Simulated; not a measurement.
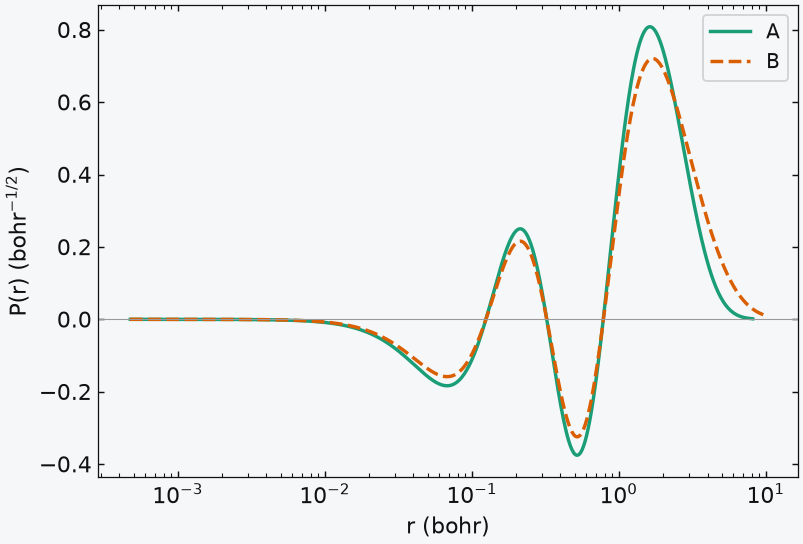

Two charge states of seaborgium were computed: Sg in [Rn] 5f14 6d4 7s2 (6d3/2: 4); Sg³⁺ in [Rn] 5f14 6d3 (6d3/2: 3). Method: Dirac Kohn-Sham, BLYP, spin-unpolarised, spherical densities, finite nucleus; computed with the in-house radial solver.

The plot shows P(r) = r R(r) of the 6d3/2 orbital in both runs (large components where relativistic).

Q: Which curve belongs to which run?

Answer: A is Sg³⁺ in [Rn] 5f14 6d3 (6d3/2: 3) (⟨r⟩ = 1.94 bohr, eigenvalue −29.7 eV); B is Sg in [Rn] 5f14 6d4 7s2 (6d3/2: 4) (⟨r⟩ = 2.29 bohr, eigenvalue −3.87 eV). Fewer electrons screen less, so the orbital shrinks.

Cost: of two timed runs behind this, the shorter took 0.28 s of wall time and the longer 5.5 s, on one thread (processor not recorded).
